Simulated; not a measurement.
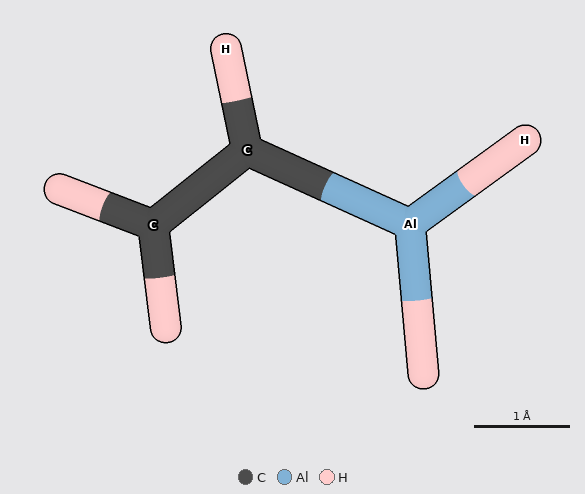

**Figure 1.** The input geometry (stick view, seen at a tilt). Sticks mark near contacts. Bond lengths as drawn: Al–C 1.94 Å, Al–H 1.59 Å, C–C 1.34 Å and C–H 1.09 Å.

**Geometry relaxation of C2H5Al (charge +1)**

System: C2H5Al, charge +1, multiplicity 2.
Method: r2SCAN/def2-SVP, UKS.

The geometry comes from this level: PBE0-D4/def2-TZVP. Figures and captions count atoms from 1; the log counts them from 0 in places.

### The program's output
```
The last accepted step is kept in runs//last_step.txt (removed where the run ends without a failure and the disk answers)
Functional definition: r2SCAN
  name "r2SCAN"
  parameter k0 = 0.174
  parameter k1 = 0.065
  parameter a1 = 4.9479
  exchange = r2scan_x(k0 = k0, k1 = k1, a1 = a1)
  correlation = r2scan_c
799 factors; their error is unknown
mean field evaluation 1: about -8720.9751 eV, gradient 4.8e1 eV
mean field evaluation 2: about -8629.1355 eV, gradient 1.1e2 eV
mean field evaluation 4: about -8731.5443 eV, gradient 2.0e1 eV
mean field evaluation 8: about -8733.6577 eV, gradient 1.1e1 eV
mean field evaluation 16: about -8735.1391 eV, gradient 7.0e-2 eV
mean field evaluation 32: about -8735.1649 eV, gradient 2.8e-2 eV
mean field evaluation 64: about -8735.0883 eV, gradient 6.4e-1 eV
mean field -8735.16502909 eV, -321.0113939115 hartree, gradient 2.1e-6 eV, S^2 0.761049; 6 other end points of the search recorded, 0 dependent functions left out
the calculation of the forces begins
reference -8735.16504176 eV, -321.0113943773 hartree; 15, 14 occupied and 56, 57 virtual orbitals, 799 factors
relax step   1: F+E_penalty+E_count = -8735.16502909 eV  Δ(F+E_penalty+E_count) = +0.000e0 eV  max|allowed force component| = 2.680e0 eV/Å  Δτ_max = 0.0000 Å  (343 SCF iters, accepted)
these checks for a lower state are left out or cut short: starts, cluster_reference, orbital_swaps, neighbouring_geometries, increment
799 factors; their error is unknown
mean field evaluation 96: about -8735.5981 eV, gradient 1.0e-1 eV
mean field -8735.56069137 eV, -321.0259342321 hartree, gradient 2.1e-5 eV, S^2 0.760217; 0 other end points of the search recorded, 0 dependent functions left out
[... from here on the field's lines of each further geometry are left out, up to the last ...]
relax step   2: F+E_penalty+E_count = -8735.56069137 eV  Δ(F+E_penalty+E_count) = -3.957e-1 eV  max|allowed force component| = 2.322e0 eV/Å  Δτ_max = 0.1950 Å  (47 SCF iters, accepted)
relax step   3: F+E_penalty+E_count = -8735.77310665 eV  Δ(F+E_penalty+E_count) = -2.124e-1 eV  max|allowed force component| = 8.858e-1 eV/Å  Δτ_max = 0.1749 Å  (45 SCF iters, accepted)
relax step   4: F+E_penalty+E_count = -8735.85937120 eV  Δ(F+E_penalty+E_count) = -8.626e-2 eV  max|allowed force component| = 9.319e-1 eV/Å  Δτ_max = 0.1943 Å  (44 SCF iters, accepted)
relax step   5: F+E_penalty+E_count = -8735.91539051 eV  Δ(F+E_penalty+E_count) = -5.602e-2 eV  max|allowed force component| = 9.620e-1 eV/Å  Δτ_max = 0.2000 Å  (44 SCF iters, accepted)
relax step   6: F+E_penalty+E_count = -8735.86756435 eV  Δ(F+E_penalty+E_count) = +4.783e-2 eV  max|allowed force component| = 1.594e0 eV/Å  Δτ_max = 0.1958 Å  (39 SCF iters, rejected (line search))
relax step   7: F+E_penalty+E_count = -8735.97657769 eV  Δ(F+E_penalty+E_count) = -6.119e-2 eV  max|allowed force component| = 8.743e-1 eV/Å  Δτ_max = 0.0967 Å  (39 SCF iters, accepted)
relax step   8: F+E_penalty+E_count = -8736.00857506 eV  Δ(F+E_penalty+E_count) = -3.200e-2 eV  max|allowed force component| = 4.631e-1 eV/Å  Δτ_max = 0.0968 Å  (39 SCF iters, accepted)
relax step   9: F+E_penalty+E_count = -8736.02027972 eV  Δ(F+E_penalty+E_count) = -1.170e-2 eV  max|allowed force component| = 2.774e-1 eV/Å  Δτ_max = 0.1496 Å  (39 SCF iters, accepted)
relax step  10: F+E_penalty+E_count = -8736.00121130 eV  Δ(F+E_penalty+E_count) = +1.907e-2 eV  max|allowed force component| = 1.009e0 eV/Å  Δτ_max = 0.1568 Å  (38 SCF iters, rejected (line search))
relax step  11: F+E_penalty+E_count = -8736.02703236 eV  Δ(F+E_penalty+E_count) = -6.753e-3 eV  max|allowed force component| = 4.857e-2 eV/Å  Δτ_max = 0.0768 Å  (38 SCF iters, accepted)
relax step  12: F+E_penalty+E_count = -8736.03044680 eV  Δ(F+E_penalty+E_count) = -3.414e-3 eV  max|allowed force component| = 8.208e-2 eV/Å  Δτ_max = 0.0981 Å  (38 SCF iters, accepted)
relax step  13: F+E_penalty+E_count = -8736.02983168 eV  Δ(F+E_penalty+E_count) = +6.151e-4 eV  max|allowed force component| = 1.843e-1 eV/Å  Δτ_max = 0.1394 Å  (38 SCF iters, rejected (line search))
relax step  14: F+E_penalty+E_count = -8736.03293827 eV  Δ(F+E_penalty+E_count) = -2.491e-3 eV  max|allowed force component| = 7.745e-2 eV/Å  Δτ_max = 0.0693 Å  (38 SCF iters, accepted)
relax step  15: F+E_penalty+E_count = -8736.03367449 eV  Δ(F+E_penalty+E_count) = -7.362e-4 eV  max|allowed force component| = 7.927e-2 eV/Å  Δτ_max = 0.0730 Å  (36 SCF iters, accepted)
relax step  16: F+E_penalty+E_count = -8736.03520229 eV  Δ(F+E_penalty+E_count) = -1.528e-3 eV  max|allowed force component| = 5.774e-2 eV/Å  Δτ_max = 0.0555 Å  (37 SCF iters, accepted)
relax step  17: F+E_penalty+E_count = -8736.03567923 eV  Δ(F+E_penalty+E_count) = -4.769e-4 eV  max|allowed force component| = 5.726e-2 eV/Å  Δτ_max = 0.0428 Å  (37 SCF iters, accepted)
relax step  18: F+E_penalty+E_count = -8736.03613366 eV  Δ(F+E_penalty+E_count) = -4.544e-4 eV  max|allowed force component| = 2.717e-2 eV/Å  Δτ_max = 0.0222 Å  (39 SCF iters, accepted)
relax step  19: F+E_penalty+E_count = -8736.03602817 eV  Δ(F+E_penalty+E_count) = +1.055e-4 eV  max|allowed force component| = 2.797e-2 eV/Å  Δτ_max = 0.0252 Å  (40 SCF iters, rejected (line search))
relax step  20: F+E_penalty+E_count = -8736.03628570 eV  Δ(F+E_penalty+E_count) = -1.520e-4 eV  max|allowed force component| = 1.029e-2 eV/Å  Δτ_max = 0.0122 Å  (33 SCF iters, accepted)
relax step  21: F+E_penalty+E_count = -8736.03633535 eV  Δ(F+E_penalty+E_count) = -4.965e-5 eV  max|allowed force component| = 2.548e-2 eV/Å  Δτ_max = 0.0275 Å  (40 SCF iters, accepted)
relax step  22: F+E_penalty+E_count = -8736.03636156 eV  Δ(F+E_penalty+E_count) = -2.621e-5 eV  max|allowed force component| = 1.222e-2 eV/Å  Δτ_max = 0.0204 Å  (39 SCF iters, accepted)
the calculation of the forces begins
reference -8736.03640524 eV, -321.0434163943 hartree; 15, 14 occupied and 56, 57 virtual orbitals, 799 factors
relax step  23: F+E_penalty+E_count = -8736.03639223 eV  Δ(F+E_penalty+E_count) = -3.067e-5 eV  max|allowed force component| = 6.771e-3 eV/Å  Δτ_max = 0.0090 Å  (32 SCF iters, accepted)
799 factors; their error is unknown
mean field evaluation 256: about -8717.4109 eV, gradient 5.0e1 eV
```

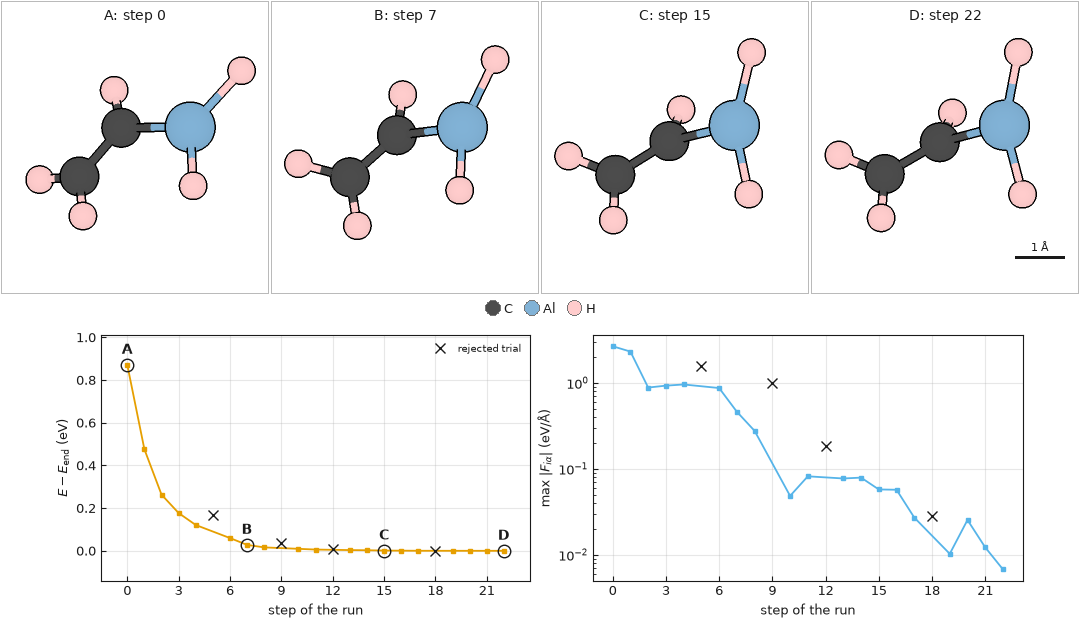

**Figure 2.** Frames of the relaxation (ball-and-stick view, seen at a tilt) above the curves, on which the letters mark them (the first geometry is step 0 here and step 1 in the log).

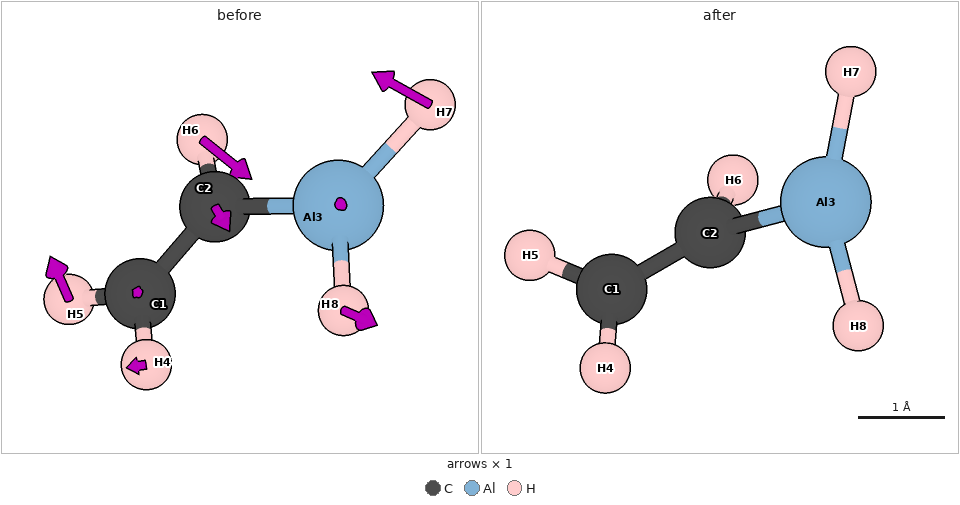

**Figure 3.** Before (left) and after (right) the relaxation, at one scale (ball-and-stick view, seen at a tilt). The pink arrows give the displacements, at true length. After 22 geometry steps the energy has fallen by 0.871 eV. The largest force component goes from 2.7 to 0.0068 eV/Å. The line search rejected the trial steps at points 5, 9, 12, 18 (counted from 0) and went back. The atom that moves furthest after the best rigid fit is H7 (0.84 Å). Largest moves by element: H 0.84 Å, C 0.38 Å, Al 0.15 Å. Among the contacts that change: C2–Al3 1.938 → 2.094 Å, Al3–H7 1.588 → 1.562 Å, C1–H5 1.089 → 1.106 Å, C1–H4 1.089 → 1.101 Å. Among the angles that change: H7–Al3–H8 121.2° → 142.6°, Al3–C2–H6 123.7° → 110.5°, C2–Al3–H8 116.8° → 104.4°. (Atoms are counted from 1 in the order of the input.)

```
mean field -8736.03639223 eV, -321.0434159163 hartree, gradient 2.3e-5 eV, S^2 0.759366; 1 other end points of the search recorded, 0 dependent functions left out
the calculation of the forces begins
reference -8736.03640524 eV, -321.0434163943 hartree; 15, 14 occupied and 56, 57 virtual orbitals, 799 factors
Total energy: -8736.03640524 eV, -321.0434163943 hartree
Atom 0 at    -1.090728     0.841536    -0.268539 Å, force    -0.001251    -0.005453     0.003234 eV/Å
Atom 1 at     0.226633     0.598650    -0.237808 Å, force     0.002992    -0.003068     0.001468 eV/Å
Atom 2 at     0.972571    -1.271235     0.338459 Å, force    -0.004696    -0.002743    -0.003135 eV/Å
Atom 3 at    -1.831393     0.136237    -0.677156 Å, force     0.001396     0.006771     0.000100 eV/Å
Atom 4 at    -1.498145     1.763123     0.187389 Å, force     0.000583    -0.001195    -0.003379 eV/Å
Atom 5 at     1.040681     1.347122    -0.270519 Å, force    -0.003139     0.000103    -0.000614 eV/Å
Atom 6 at     1.939854    -1.190987     1.561970 Å, force     0.000424     0.000518    -0.001620 eV/Å
Atom 7 at     0.332527    -2.281646    -0.689595 Å, force     0.003691     0.005068     0.003946 eV/Å
Dipole moment:    -0.165070     0.209564    -0.018960 e Å
```

### Trajectory as extended XYZ (Å, eV, eV/Å), 13 of the 23 frames kept, from step=1 to step=23
```
8
Properties=species:S:1:pos:R:3:forces:R:3 step=1 energy=-8735.16503
C    -1.0299    0.8292   -0.3570    1.4182  -1.9662   0.3897
C     0.1990    0.6510    0.1381   -2.5228   2.6797  -0.7772
Al    0.9308   -1.1393    0.2620    0.4674  -2.1575  -0.0167
H    -1.6369   -0.0086   -0.6955   -0.5885  -0.2046  -0.2715
H    -1.4950    1.8093   -0.4519   -0.1284   0.7718   0.0318
H     0.7356    1.5461    0.4527    1.3166  -0.0562   0.5369
H     2.3840   -1.4179    0.8377    0.2979   0.5459   0.1777
H     0.0044   -2.3270   -0.2419   -0.2603   0.3870  -0.0706
8
Properties=species:S:1:pos:R:3:forces:R:3 step=3 energy=-8735.77311
C    -1.0368    0.7860   -0.3747   -0.3931   0.0036  -0.2058
C     0.1752    0.6653    0.1143    0.5914   0.8858   0.2895
Al    0.9302   -1.3193    0.2641    0.4897  -0.0297   0.3588
H    -1.6792   -0.0133   -0.7912    0.1969   0.1874  -0.0072
H    -1.5033    1.8052   -0.3588    0.0746  -0.2783   0.1609
H     0.9575    1.3918    0.4822   -0.5031  -0.6529  -0.3553
H     2.4077   -1.0605    0.8955   -0.5822  -0.1652  -0.2744
H    -0.1593   -2.3124   -0.2871    0.1258   0.0493   0.0337
8
Properties=species:S:1:pos:R:3:forces:R:3 step=5 energy=-8735.91539
C    -1.0411    0.7740   -0.3611   -0.4810   0.9620  -0.3812
C     0.2475    0.7141   -0.0673    0.4050  -0.2578   0.4073
Al    0.8954   -1.3177    0.3537    0.2479   0.2792  -0.0245
H    -1.5964    0.0610   -1.0080    0.2008   0.1671   0.3060
H    -1.6272    1.6835   -0.0125    0.2880  -0.8054  -0.0293
H     1.0408    1.4030    0.3027   -0.4121  -0.1371  -0.3144
H     2.3288   -1.0729    0.9979   -0.3019  -0.1641  -0.0459
H    -0.1558   -2.3021   -0.2611    0.0533  -0.0438   0.0821
8
Properties=species:S:1:pos:R:3:forces:R:3 step=7 energy=-8735.97658
C    -1.0343    0.7883   -0.3612   -0.8743   0.6640  -0.2526
C     0.2516    0.7142   -0.0836    0.8165  -0.2693   0.2091
Al    0.8971   -1.2994    0.3488    0.1957   0.2013   0.0006
H    -1.5831    0.0858   -1.0162    0.0833   0.0454   0.1764
H    -1.6444    1.6329    0.0604    0.1986  -0.4379  -0.0631
H     1.0443    1.4291    0.2096   -0.2440  -0.0504  -0.0841
H     2.2923   -1.1140    1.0620   -0.1646  -0.0867  -0.0119
H    -0.1315   -2.2940   -0.2757   -0.0113  -0.0663   0.0256
8
Properties=species:S:1:pos:R:3:forces:R:3 step=8 energy=-8736.00857
C    -1.0319    0.8116   -0.3746   -0.4631   0.2715   0.1233
C     0.2710    0.7083   -0.1323    0.1715  -0.1050   0.0414
Al    0.9139   -1.2750    0.3215    0.0652  -0.0192   0.0695
H    -1.5888    0.1162   -1.0238    0.0081   0.0240  -0.0029
H    -1.6562    1.5839    0.1431    0.2631  -0.2395  -0.1558
H     1.0406    1.4427    0.1489   -0.0003   0.0855  -0.0204
H     2.2518   -1.1456    1.1344   -0.0653  -0.0070  -0.0313
H    -0.1085   -2.2992   -0.2731    0.0208  -0.0103  -0.0238
8
Properties=species:S:1:pos:R:3:forces:R:3 step=10 energy=-8736.00121 accepted=F
C    -1.0610    0.8190   -0.3368   -1.0089   0.0080  -0.1037
C     0.2364    0.6519   -0.1930    0.8132  -0.0827   0.3218
Al    0.9670   -1.2620    0.3234   -0.0248  -0.1028   0.0975
H    -1.7232    0.0860   -0.8222   -0.0318   0.0875  -0.1206
H    -1.5591    1.7010    0.1123   -0.0003  -0.0596   0.0489
H     1.0167    1.4003    0.0014    0.2383   0.1165  -0.1737
H     2.1474   -1.1896    1.3472   -0.0146   0.0394  -0.0304
H     0.0677   -2.2638   -0.4881    0.0289  -0.0063  -0.0399
8
Properties=species:S:1:pos:R:3:forces:R:3 step=12 energy=-8736.03045
C    -1.0684    0.8294   -0.3232   -0.0821  -0.0659   0.0148
C     0.2486    0.6509   -0.1925    0.0740  -0.0049   0.0191
Al    0.9466   -1.2787    0.3341    0.0228  -0.0259   0.0013
H    -1.7283    0.1202   -0.8500    0.0103   0.0628  -0.0003
H    -1.5655    1.6810    0.1785   -0.0114   0.0086  -0.0092
H     1.0467    1.4051   -0.0703   -0.0021  -0.0135  -0.0281
H     2.1065   -1.1588    1.3810   -0.0531  -0.0084  -0.0306
H     0.1059   -2.3064   -0.5134    0.0415   0.0471   0.0332
8
Properties=species:S:1:pos:R:3:forces:R:3 step=14 energy=-8736.03294
C    -1.0776    0.8321   -0.3085   -0.0775   0.0154  -0.0240
C     0.2397    0.6343   -0.2012    0.0599  -0.0120   0.0266
Al    0.9535   -1.2773    0.3410    0.0300  -0.0295  -0.0233
H    -1.7590    0.1333   -0.8212    0.0150   0.0271   0.0280
H    -1.5515    1.7048    0.1812    0.0049  -0.0243  -0.0089
H     1.0448    1.3869   -0.1154   -0.0079  -0.0089  -0.0136
H     2.0799   -1.1674    1.4222   -0.0440   0.0012  -0.0129
H     0.1622   -2.3040   -0.5539    0.0196   0.0311   0.0282
8
Properties=species:S:1:pos:R:3:forces:R:3 step=16 energy=-8736.03520
C    -1.0875    0.8397   -0.2889   -0.0112   0.0215   0.0209
C     0.2309    0.6120   -0.2177    0.0060   0.0370  -0.0084
Al    0.9683   -1.2769    0.3368    0.0092  -0.0188   0.0142
H    -1.8040    0.1413   -0.7527    0.0367   0.0284   0.0239
H    -1.5258    1.7392    0.1877    0.0332  -0.0559  -0.0327
H     1.0457    1.3623   -0.1940   -0.0577  -0.0374  -0.0027
H     2.0126   -1.1740    1.4992   -0.0414  -0.0063  -0.0411
H     0.2518   -2.3010   -0.6261    0.0253   0.0315   0.0259
8
Properties=species:S:1:pos:R:3:forces:R:3 step=17 energy=-8736.03568
C    -1.0837    0.8335   -0.2796   -0.0303   0.0192  -0.0013
C     0.2352    0.6074   -0.2254   -0.0133   0.0573  -0.0241
Al    0.9662   -1.2674    0.3370    0.0384  -0.0552   0.0368
H    -1.8069    0.1279   -0.7191    0.0125   0.0098   0.0095
H    -1.5131    1.7410    0.1857    0.0061  -0.0125  -0.0053
H     1.0439    1.3626   -0.2273   -0.0076  -0.0142   0.0009
H     1.9794   -1.1837    1.5246   -0.0144  -0.0041  -0.0162
H     0.2709   -2.2786   -0.6517    0.0085  -0.0003  -0.0003
8
Properties=species:S:1:pos:R:3:forces:R:3 step=19 energy=-8736.03603 accepted=F
C    -1.0904    0.8422   -0.2730   -0.0025  -0.0280  -0.0153
C     0.2263    0.6022   -0.2304    0.0190  -0.0015   0.0220
Al    0.9712   -1.2747    0.3364   -0.0006   0.0225   0.0179
H    -1.8222    0.1330   -0.6903   -0.0147   0.0189  -0.0120
H    -1.5057    1.7623    0.1780   -0.0036  -0.0031   0.0169
H     1.0421    1.3489   -0.2435    0.0027   0.0020  -0.0223
H     1.9594   -1.1847    1.5420    0.0045  -0.0061   0.0030
H     0.3113   -2.2864   -0.6749   -0.0048  -0.0047  -0.0101
8
Properties=species:S:1:pos:R:3:forces:R:3 step=21 energy=-8736.03634
C    -1.0909    0.8408   -0.2687    0.0057   0.0052  -0.0255
C     0.2266    0.6000   -0.2355    0.0067  -0.0119   0.0119
Al    0.9734   -1.2726    0.3378   -0.0142   0.0043  -0.0040
H    -1.8281    0.1370   -0.6859   -0.0025   0.0031   0.0096
H    -1.5011    1.7617    0.1860   -0.0017  -0.0062   0.0074
H     1.0408    1.3484   -0.2620   -0.0035   0.0012  -0.0023
H     1.9477   -1.1888    1.5553    0.0033  -0.0008  -0.0007
H     0.3235   -2.2838   -0.6829    0.0062   0.0051   0.0036
8
Properties=species:S:1:pos:R:3:forces:R:3 step=23 energy=-8736.03639
C    -1.0907    0.8415   -0.2685   -0.0013  -0.0055   0.0032
C     0.2266    0.5987   -0.2378    0.0030  -0.0031   0.0015
Al    0.9726   -1.2712    0.3385   -0.0047  -0.0027  -0.0031
H    -1.8314    0.1362   -0.6772    0.0014   0.0068   0.0001
H    -1.4981    1.7631    0.1874    0.0006  -0.0012  -0.0034
H     1.0407    1.3471   -0.2705   -0.0031   0.0001  -0.0006
H     1.9399   -1.1910    1.5620    0.0004   0.0005  -0.0016
H     0.3325   -2.2816   -0.6896    0.0037   0.0051   0.0039
```

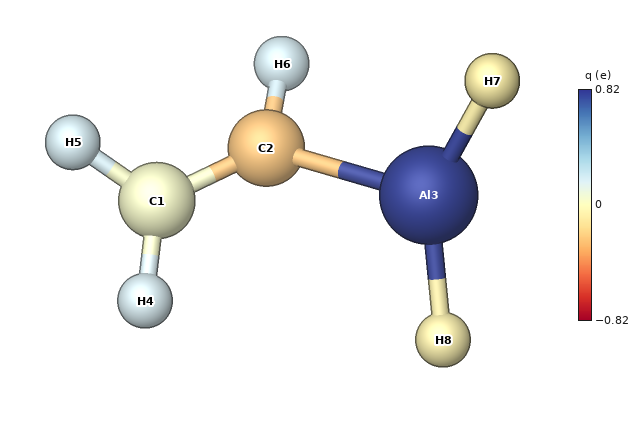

**Figure 4.** Mulliken charges, as the colour of each atom (ball-and-stick view, seen at a tilt; atoms are numbered from 1 in the order of the input). By element: C −0.25 to +0.03, Al +0.78 and H −0.07 to +0.20 e.

This output came from the following input.

### The input
```yaml
basis:
  gaussian:
    orbitals: def2-SVP
crystal:
  periodic: [false, false, false]
  atoms:
    - {symbol: C, position_ang: [-1.029900, 0.829200, -0.357000]}
    - {symbol: C, position_ang: [0.199000, 0.651000, 0.138100]}
    - {symbol: Al, position_ang: [0.930800, -1.139300, 0.262000]}
    - {symbol: H, position_ang: [-1.636900, -0.008600, -0.695500]}
    - {symbol: H, position_ang: [-1.495000, 1.809300, -0.451900]}
    - {symbol: H, position_ang: [0.735600, 1.546100, 0.452700]}
    - {symbol: H, position_ang: [2.384000, -1.417900, 0.837700]}
    - {symbol: H, position_ang: [0.004400, -2.327000, -0.241900]}
total_charge: 1
magnetization:
  spin_polarized: true
  initial_magnetization: 1
hamiltonian:
  xc: {name: r2SCAN}
relax: {}
```

Command:
```bash
dft run in.yaml --threads 1 --pin off --max-ram 3480MiB --events-out events.jsonl --progress --plain --runs-dir runs
```

### Results in brief

- outcome: converged
- total energy: −321.043416 hartree
- basis functions: 71
- largest force: 0.007 eV/Å
- ⟨S²⟩: 0.759
- SCF solution under orbital rotations: stable
- hardware: 1 thread of Arm Neoverse V1, 24 GiB of memory available, shared host
- wall time: 2.6 min
- peak memory: 0.19 GiB
